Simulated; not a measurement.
# Amorphous 61TiO₂–39BaO (mol %) before and after relaxation

Amorphous 61TiO₂–39BaO (mol %) at 4.45 g/cm³. 94 atoms were held at 4000 K as a melt, then quenched to 300 K at 50 K/ps, with the pair potential of Pedone and co-workers (2006). After that the atoms were relaxed with PBE in the fixed cell. The plots compare the cell that the potential left with the relaxed one, as smoothed shares.

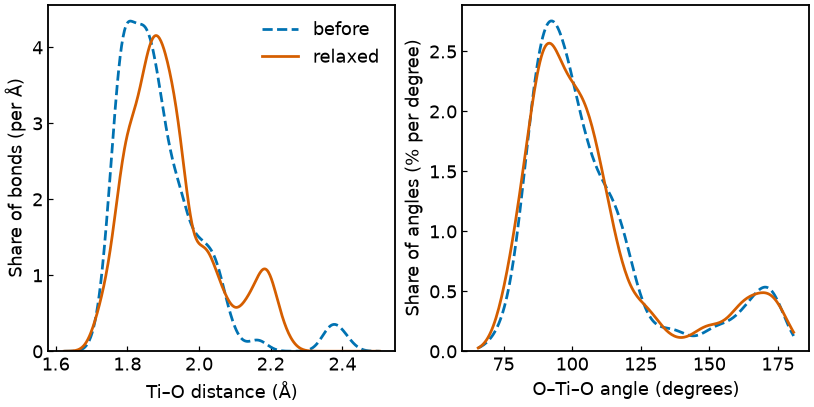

The mean Ti–O bond goes from 1.890 to 1.921 Å. The O–Ti–O angles average 107.4° before and 107.1° after, with standard deviations of 24.8° and 25.4°. The relaxation frees 72 meV per atom. Seven of the 22 Ti atoms end with another number of O neighbours.

Values given without a source come from calculations.

Run times and hardware (PBE, Ba7Ti11O29, 94 atoms, k-mesh 1×1×1, cutoff 420 eV), all on 4 threads of Arm Neoverse V2, shared host:

| run | wall time |
| --- | --- |
| SCF | 29 s |
| relaxation of atoms | 9.6 min |
